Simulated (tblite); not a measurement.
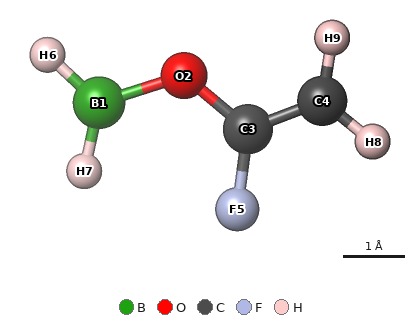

The input geometry (ball-and-stick view, seen on its broad side; atoms are numbered from 1 in the order of the input). Bond lengths as drawn: B–H 1.17 to 1.18 Å, B–O 1.50 Å, C–C 1.34 Å, C–F 1.36 Å, C–H 1.07 to 1.08 Å and C–O 1.39 Å.

# Geometry relaxation, with input and output: C₂H₄BFO

The run: geometry relaxation of C₂H₄BFO, SMILES BOC(=C)F. Method and program: GFN2-xTB geometry optimisation, gas phase (tblite 0.8.0).

## Input
```
{"job": {"kind": "relax", "xc": "GFN2-xTB", "basis": "xTB"}, "charge": 0, "multiplicity": 1}
B      1.929500     0.055800     0.153200
O      0.530600     0.602600     0.092100
C     -0.574700    -0.221600    -0.066400
C     -1.794200     0.334100    -0.116300
F     -0.455200    -1.566200    -0.191400
H      2.825800     0.796100     0.298700
H      2.126700    -1.097800     0.046500
H     -2.662800    -0.290900    -0.236100
H     -1.912100     1.394000    -0.005500
```

The first line tells a small driver script what to run in tblite; the rest is the geometry in Å.

Machine: 1 CPU thread, shared host.

Launched with:
```bash
OMP_NUM_THREADS=1 python <driver script> task.json out
```

## The program's output
```
step      E/eV     max force
  0    -444.96654    3.744
  1    -445.26631    2.041
  2    -445.33853    2.525
  3    -445.41350    0.802
  4    -445.43183    0.654
  5    -445.46696    0.569
  6    -445.47867    0.473
  7    -445.48924    0.137
  8    -445.49021    0.093
  9    -445.49060    0.079
 10    -445.49094    0.058
 11    -445.49122    0.051
 12    -445.49136    0.038
 13    -445.49147    0.034
 14    -445.49160    0.033
 15    -445.49173    0.034
 16    -445.49183    0.026
 17    -445.49188    0.023
 18    -445.49193    0.026
 19    -445.49198    0.028
 20    -445.49204    0.025
 21    -445.49209    0.017
 22    -445.49211    0.014
 23    -445.49212    0.012
 24    -445.49213    0.011
 25    -445.49215    0.013
 26    -445.49216    0.013
 27    -445.49217    0.011
 28    -445.49218    0.010
```

## Trajectory as extended XYZ (Å, eV, eV/Å), 12 of the 29 frames kept, from step=0 to step=28
```
9
Properties=species:S:1:pos:R:3:forces:R:3 step=0 energy=-444.96654
B     1.9295    0.0558    0.1532   -2.8520   0.8320  -0.1820
O     0.5306    0.6026    0.0921    2.1500  -3.0640  -0.0640
C    -0.5747   -0.2216   -0.0664    0.0410   1.7490   0.0830
C    -1.7942    0.3341   -0.1163    0.7150  -0.6450   0.0880
F    -0.4552   -1.5662   -0.1914    0.5540   0.7550   0.1210
H     2.8258    0.7961    0.2987   -0.4850   0.1540  -0.0210
H     2.1267   -1.0978    0.0465   -0.2250   0.1570   0.0130
H    -2.6628   -0.2909   -0.2361    0.0880   0.1120   0.0010
H    -1.9121    1.3940   -0.0055    0.0140  -0.0500  -0.0400
9
Properties=species:S:1:pos:R:3:forces:R:3 step=3 energy=-445.41350
B     1.8596    0.0647    0.1470    0.0360  -0.3460  -0.0440
O     0.5828    0.5077    0.0896    0.1450  -0.0790   0.0250
C    -0.5556   -0.1822   -0.0644    0.1150  -0.1160  -0.0200
C    -1.7763    0.3301   -0.1112    0.0070   0.1390   0.0580
F    -0.4324   -1.5301   -0.1861    0.2880   0.1870   0.0330
H     2.7876    0.7994    0.2961   -0.7960   0.0770  -0.0570
H     2.1149   -1.0845    0.0475   -0.1120   0.0090  -0.0020
H    -2.6547   -0.2876   -0.2358    0.3410   0.0840   0.0260
H    -1.9123    1.3885   -0.0078   -0.0250   0.0460  -0.0210
9
Properties=species:S:1:pos:R:3:forces:R:3 step=5 energy=-445.46696
B     1.8574    0.0361    0.1428   -0.3490   0.0460  -0.0160
O     0.5922    0.4907    0.0909    0.0680   0.2910   0.0300
C    -0.5467   -0.1794   -0.0652   -0.0030   0.0730   0.0330
C    -1.7641    0.3401   -0.1051    0.1620   0.0500   0.0140
F    -0.4041   -1.5136   -0.1830    0.0810  -0.2680  -0.0330
H     2.7154    0.8093    0.2912   -0.1210   0.2960   0.0180
H     2.1050   -1.0883    0.0469    0.0940  -0.5590  -0.0520
H    -2.6272   -0.2823   -0.2339    0.0360  -0.0800  -0.0040
H    -1.9143    1.3935   -0.0097    0.0310   0.1510   0.0100
9
Properties=species:S:1:pos:R:3:forces:R:3 step=8 energy=-445.49021
B     1.8438    0.0189    0.1400    0.0230   0.0050   0.0100
O     0.5939    0.5008    0.0928   -0.0330  -0.0150  -0.0070
C    -0.5390   -0.1773   -0.0632    0.0230  -0.0030   0.0180
C    -1.7517    0.3483   -0.1017   -0.0510  -0.0160  -0.0210
F    -0.3852   -1.5172   -0.1833   -0.0360   0.0320  -0.0060
H     2.6678    0.8334    0.2895    0.0140   0.0600   0.0030
H     2.1038   -1.1218    0.0435   -0.0310  -0.0290  -0.0080
H    -2.6086   -0.2839   -0.2329   -0.0010  -0.0200   0.0030
H    -1.9113    1.4048   -0.0099    0.0920  -0.0130   0.0080
9
Properties=species:S:1:pos:R:3:forces:R:3 step=10 energy=-445.49094
B     1.8444    0.0199    0.1406    0.0220  -0.0050   0.0030
O     0.5928    0.5012    0.0925    0.0230  -0.0230   0.0050
C    -0.5396   -0.1773   -0.0623   -0.0090  -0.0090  -0.0040
C    -1.7530    0.3472   -0.1029   -0.0050  -0.0040  -0.0040
F    -0.3878   -1.5166   -0.1838   -0.0120   0.0010  -0.0020
H     2.6696    0.8373    0.2898   -0.0380   0.0020  -0.0060
H     2.1022   -1.1243    0.0430   -0.0340   0.0470   0.0020
H    -2.6095   -0.2857   -0.2328   -0.0010  -0.0040   0.0020
H    -1.9056    1.4043   -0.0094    0.0540  -0.0040   0.0040
9
Properties=species:S:1:pos:R:3:forces:R:3 step=13 energy=-445.49147
B     1.8452    0.0197    0.1410   -0.0230   0.0160  -0.0020
O     0.5934    0.4991    0.0929   -0.0190   0.0050   0.0050
C    -0.5398   -0.1781   -0.0620    0.0080  -0.0240  -0.0090
C    -1.7528    0.3465   -0.1038    0.0180   0.0010   0.0060
F    -0.3894   -1.5167   -0.1843    0.0010  -0.0340  -0.0020
H     2.6643    0.8417    0.2894    0.0010  -0.0010  -0.0010
H     2.0978   -1.1236    0.0427    0.0060   0.0080   0.0030
H    -2.6092   -0.2870   -0.2325    0.0000   0.0230   0.0010
H    -1.8959    1.4043   -0.0086    0.0090   0.0070   0.0000
9
Properties=species:S:1:pos:R:3:forces:R:3 step=15 energy=-445.49173
B     1.8439    0.0212    0.1411   -0.0180   0.0080   0.0000
O     0.5922    0.4984    0.0937   -0.0330  -0.0040  -0.0060
C    -0.5394   -0.1812   -0.0629   -0.0030  -0.0170   0.0040
C    -1.7512    0.3461   -0.1036    0.0010  -0.0020   0.0020
F    -0.3904   -1.5205   -0.1848    0.0110  -0.0030  -0.0010
H     2.6616    0.8433    0.2889    0.0200   0.0160   0.0030
H     2.0958   -1.1210    0.0429    0.0200  -0.0200   0.0000
H    -2.6093   -0.2852   -0.2322    0.0000   0.0300   0.0000
H    -1.8896    1.4049   -0.0082    0.0040  -0.0100  -0.0010
9
Properties=species:S:1:pos:R:3:forces:R:3 step=18 energy=-445.49193
B     1.8420    0.0233    0.1412    0.0130  -0.0080   0.0000
O     0.5892    0.4974    0.0937    0.0130  -0.0080  -0.0040
C    -0.5401   -0.1851   -0.0632   -0.0070   0.0020   0.0060
C    -1.7502    0.3454   -0.1034   -0.0090  -0.0030  -0.0010
F    -0.3903   -1.5239   -0.1853    0.0100   0.0030   0.0000
H     2.6617    0.8452    0.2888   -0.0120   0.0030  -0.0010
H     2.0962   -1.1197    0.0432    0.0120   0.0040   0.0010
H    -2.6107   -0.2812   -0.2321   -0.0250   0.0080  -0.0030
H    -1.8844    1.4045   -0.0080    0.0040   0.0000   0.0010
9
Properties=species:S:1:pos:R:3:forces:R:3 step=20 energy=-445.49204
B     1.8419    0.0234    0.1413    0.0110  -0.0060  -0.0010
O     0.5883    0.4957    0.0931    0.0220   0.0030   0.0060
C    -0.5411   -0.1872   -0.0625    0.0060   0.0060  -0.0060
C    -1.7505    0.3447   -0.1033   -0.0010  -0.0020   0.0000
F    -0.3886   -1.5251   -0.1856   -0.0070  -0.0100   0.0010
H     2.6602    0.8473    0.2887   -0.0190  -0.0060  -0.0020
H     2.0983   -1.1194    0.0434    0.0100   0.0110   0.0030
H    -2.6138   -0.2775   -0.2324   -0.0240  -0.0070  -0.0030
H    -1.8811    1.4041   -0.0078    0.0010   0.0100   0.0030
9
Properties=species:S:1:pos:R:3:forces:R:3 step=23 energy=-445.49212
B     1.8423    0.0231    0.1412   -0.0020   0.0000  -0.0010
O     0.5885    0.4944    0.0932   -0.0040  -0.0030   0.0020
C    -0.5413   -0.1885   -0.0627   -0.0010   0.0000  -0.0050
C    -1.7508    0.3441   -0.1033    0.0010   0.0020  -0.0010
F    -0.3882   -1.5266   -0.1857   -0.0120   0.0010   0.0010
H     2.6578    0.8488    0.2885    0.0010   0.0040   0.0000
H     2.1007   -1.1187    0.0438    0.0110  -0.0030   0.0010
H    -2.6172   -0.2750   -0.2327    0.0070   0.0010   0.0010
H    -1.8782    1.4043   -0.0075   -0.0010  -0.0020   0.0020
9
Properties=species:S:1:pos:R:3:forces:R:3 step=25 energy=-445.49215
B     1.8425    0.0230    0.1411    0.0000   0.0000   0.0020
O     0.5885    0.4940    0.0935   -0.0060  -0.0100  -0.0050
C    -0.5413   -0.1886   -0.0635   -0.0080  -0.0040   0.0060
C    -1.7508    0.3441   -0.1033   -0.0010   0.0050  -0.0020
F    -0.3896   -1.5271   -0.1855   -0.0030   0.0040  -0.0010
H     2.6572    0.8493    0.2884    0.0030   0.0060   0.0010
H     2.1025   -1.1185    0.0440    0.0050  -0.0010   0.0000
H    -2.6176   -0.2745   -0.2327    0.0110   0.0020   0.0010
H    -1.8778    1.4043   -0.0072   -0.0020  -0.0010   0.0000
9
Properties=species:S:1:pos:R:3:forces:R:3 step=28 energy=-445.49218
B     1.8427    0.0228    0.1411    0.0040   0.0000   0.0010
O     0.5881    0.4919    0.0932    0.0050  -0.0030  -0.0040
C    -0.5422   -0.1895   -0.0637    0.0000  -0.0020   0.0070
C    -1.7509    0.3447   -0.1036    0.0000   0.0030   0.0010
F    -0.3919   -1.5279   -0.1856    0.0000  -0.0060  -0.0030
H     2.6560    0.8510    0.2883   -0.0020   0.0000   0.0000
H     2.1062   -1.1182    0.0444   -0.0020   0.0030   0.0000
H    -2.6177   -0.2733   -0.2327   -0.0020  -0.0040  -0.0010
H    -1.8768    1.4046   -0.0067   -0.0030   0.0090  -0.0010
```

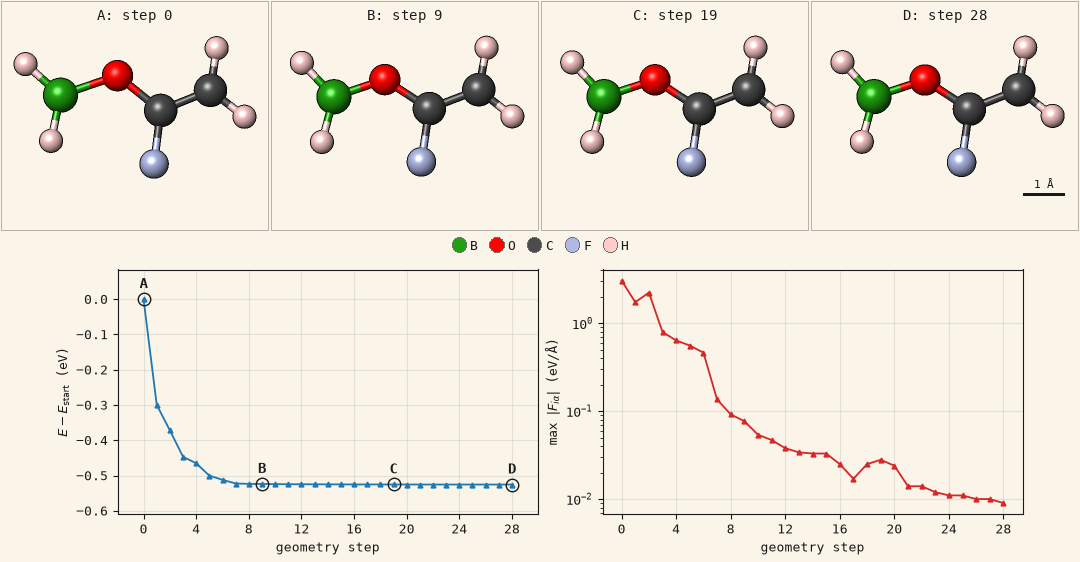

Frames of the relaxation (ball-and-stick view, seen at a tilt) above the curves, on which the letters mark them (steps are counted from 0).

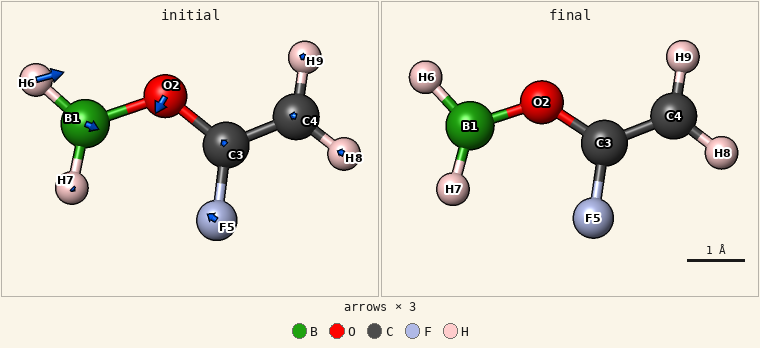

Before (left) and after (right) the relaxation, at one scale (ball-and-stick view, seen at a tilt). The blue arrows give the displacements, magnified 3 times. The energy falls by 0.526 eV in 28 geometry steps. Largest force component: 3.1 eV/Å at the start, 0.009 eV/Å at the end. The largest move after the best rigid fit is that of H6, 0.18 Å. Largest moves by element: H 0.18 Å, O 0.12 Å, B 0.09 Å, F 0.07 Å, C 0.05 Å. Among the contacts that change: B1–O2 1.503 → 1.340 Å, O2–C3 1.388 → 1.329 Å, C3–C4 1.341 → 1.322 Å, C4–H8 1.077 → 1.072 Å. Among the angles that change: O2–C3–F5 122.0° → 115.1°, B1–O2–C3 122.0° → 128.4°, O2–C3–C4 118.8° → 125.0°. (Atoms are counted from 1 in the order of the input.)

## Results in brief

- outcome: converged
- total energy: −445.4922 eV
- peak memory: 0.18 GiB

Timing: the GFN2-xTB geometry optimisation behind this (9 atoms in its input) took 0.04 s (wall time) on one thread of AMD EPYC 9R45. The machine was shared with other jobs.
